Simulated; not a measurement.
BH2Cl (SMILES [H]B([H])Cl): the vertical energy of the triplet above the singlet, rung by rung

BH2Cl has 4 atoms, charge 0, and is taken as a singlet. SMILES: `[H]B([H])Cl`. The coordinates come from a GFN2-xTB relaxation.

Quantity: the vertical energy of the triplet above the singlet, in eV. The values are calculated.

| level | kind | program | value (eV) | less FCI/STO-3G | CPU time (all runs) |
| --- | --- | --- | --- | --- | --- |
| revPBE/STO-3G | GGA | unnamed code | 5.37 | -0.90 | 1.9 s |
| PBE0/STO-3G | global hybrid | unnamed code | 5.62 | -0.65 | 1.9 s |
| r2SCAN0/STO-3G | hybrid meta-GGA | unnamed code | 5.59 | -0.68 | 4.9 s |
| CAM-B3LYP/STO-3G | range-separated hybrid | unnamed code | 5.76 | -0.51 | 2.4 s |
| wB97X/STO-3G | range-separated hybrid | unnamed code | 5.94 | -0.33 | 9.1 s |
| RPA@PBE/STO-3G | RPA | unnamed code | 5.88 | -0.39 | 2.4 s |
| CCSD(T)/STO-3G | coupled cluster or CI | unnamed code | 6.28 | +0.01 | 0.29 s |
| FCI/STO-3G | exact in the basis | unnamed code | 6.27 | 0.00 | 0.61 s |

FCI/STO-3G is exact within its basis and frozen core, so for wave-function methods in that basis the difference is their error; functionals converge differently with the basis, so for them it is only a difference. The values span 5.37 to 6.28 eV. A triplet this far above the singlet is often a Rydberg-like or dissociative state; sets without diffuse functions put Rydberg states too high. All rows use very small basis sets, so even the best lies far from the true value. Times are those of the runs behind each value, whatever else they computed, on shared processors: orders of magnitude only.

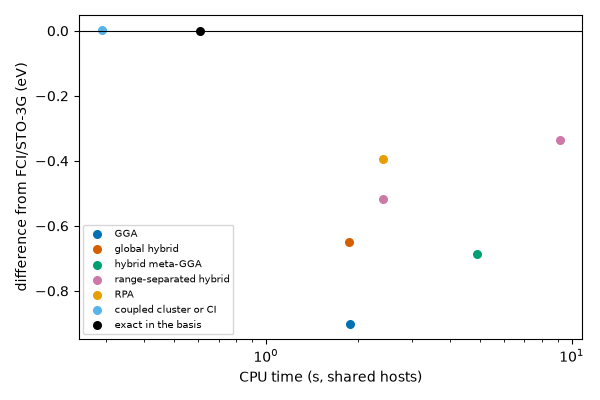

Difference from FCI/STO-3G against processor time, one point a level.
